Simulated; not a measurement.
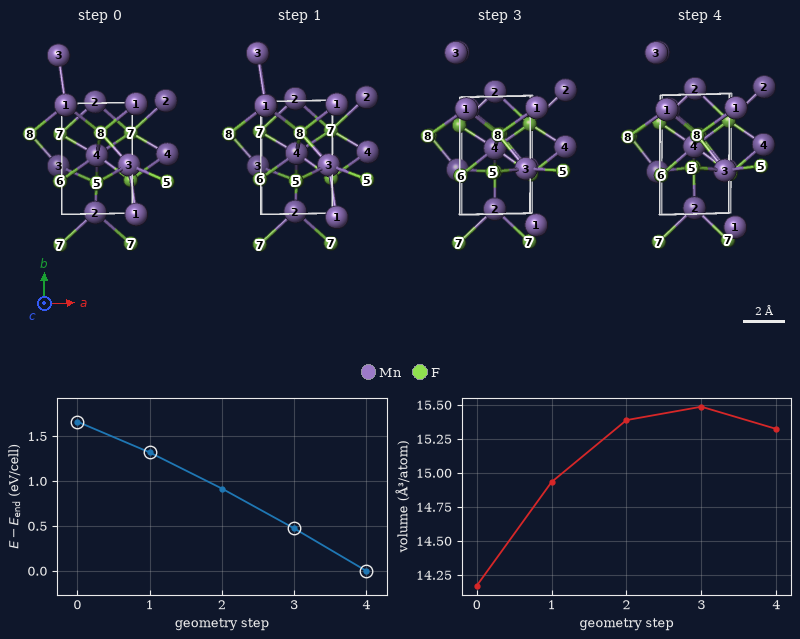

Frames of a relaxation of crystalline MnF (built on the nickel arsenide_194 type) (coarse preliminary run), marked on the history of the run. A ball-and-stick model of the cell of the calculation, seen along the c axis.

Theory: DFT PBE, scalar-relativistic, plane waves, PAW.

Input
```yaml
crystal:
  lattice:
    - [-1.7006955754, 3.0242306157, 0.029584601]
    - [-0.0687696758, 0.0132947227, 5.4347649903]
    - [5.1741944769, 3.0658620451, -0.0590687365]
  atoms:
    - { symbol: Mn, position: [1.0571180927, -0.0124877707, 0.0048914921], spin: 4.42 }
    - { symbol: Mn, position: [0.4772366088, 0.0111010258, 0.4531541397], spin: 4.42 }
    - { symbol: Mn, position: [0.9568385154, 0.4373172227, -0.0390819539], spin: 4.42 }
    - { symbol: Mn, position: [0.4995183396, 0.5284120056, 0.4991904146], spin: 4.42 }
    - { symbol: F, position: [0.4971445945, 0.2785944482, 0.2150156536], spin: 0.13 }
    - { symbol: F, position: [0.9784154973, 0.2989117133, 0.656660655], spin: 0.13 }
    - { symbol: F, position: [0.9805250201, 0.7257534731, 0.3824026704], spin: 0.13 }
    - { symbol: F, position: [0.5532033316, 0.732397882, 0.8277669284], spin: 0.13 }
basis:
  ecutwfc: 420
kpoints:
  mp_grid: { grid: [6, 4, 4] }
hamiltonian:
  xc: pbe
scf:
  occupations: { method: gaussian, width: 0.1 }
output:
  forces: true
  stress: true
  eigenvalues: true
  populations: true
magnetization:
  spin_polarized: true
relax:
  adjacent_minimum: "off"
  f_tol: 0.015
  max_steps: 120
  cell: { stress_tol: 0.15 }
```

Run as
```bash
dft run input.yaml --threads 1 --pin off --max-ram 2560MiB --backend cpu --events-out ev --progress --plain --runs-dir out
```

Q: What happens along the run?

A: The run was cut off at its time limit before the relaxation converged, so the last structure is only a point on the way. Over 4 geometry steps the energy falls by 1.662 eV per cell of the calculation. Largest force component: 1.2 eV/Å at the start, 0.89 eV/Å at the end. Pressure: 4.92 GPa at the start and −1.77 GPa at the end. The largest move relative to the cell is that of F5, 0.65 Å along [−1 3 0]. By element the largest moves are F 0.65 Å, Mn 0.64 Å. Cell: a 3.470 → 3.399 Å (−2.0 %), b 5.435 → 5.867 Å (+7.9 %), c 6.015 → 6.153 Å (+2.3 %), α 91.1° → 91.5°, β 88.7° → 90.6°, γ 89.0° → 88.3°. Volume +8.1 %. Some distances before and after: Mn1–Mn3 2.484 → 2.850 Å, Mn2–Mn4 2.643 → 2.957 Å, Mn3–F6 1.964 → 2.264 Å, Mn3–F5 2.592 → 2.371 Å. Bond angles that change, for instance: Mn2–F5–Mn3 137.6° → 104.7°, F5–Mn2–F7 109.0° → 133.7°, Mn2–F7–Mn4 149.2° → 172.5°. The space group stays P1 (No. 1). Cost: 14 min on 1 thread of Arm Neoverse V1 (shared host), peak memory 0.72 GiB. From step 0 to 1: Mn1 moves most (0.14 Å), volume +5.4 %, energy −0.342 eV per cell of the calculation. From step 1 to 3: Mn and F atoms move most (0.38 Å), volume +3.7 %, energy −0.846 eV per cell of the calculation. From step 3 to 4: Mn2 moves most (0.20 Å), volume −1.1 %, energy −0.474 eV per cell of the calculation.

```json
{"step": "0", "E − E(0), meV/atom": "0.00", "largest force component, eV/Å": "1.1889", "pressure, GPa": "4.92", "volume, Å³/atom": "14.170"}
{"step": "1", "E − E(0), meV/atom": "-42.74", "largest force component, eV/Å": "0.7660", "pressure, GPa": "0.91", "volume, Å³/atom": "14.933"}
{"step": "2", "E − E(0), meV/atom": "-93.06", "largest force component, eV/Å": "0.6602", "pressure, GPa": "-1.18", "volume, Å³/atom": "15.389"}
{"step": "3", "E − E(0), meV/atom": "-148.48", "largest force component, eV/Å": "0.7152", "pressure, GPa": "-1.80", "volume, Å³/atom": "15.487"}
{"step": "4", "E − E(0), meV/atom": "-207.74", "largest force component, eV/Å": "0.8862", "pressure, GPa": "-1.77", "volume, Å³/atom": "15.324"}
```
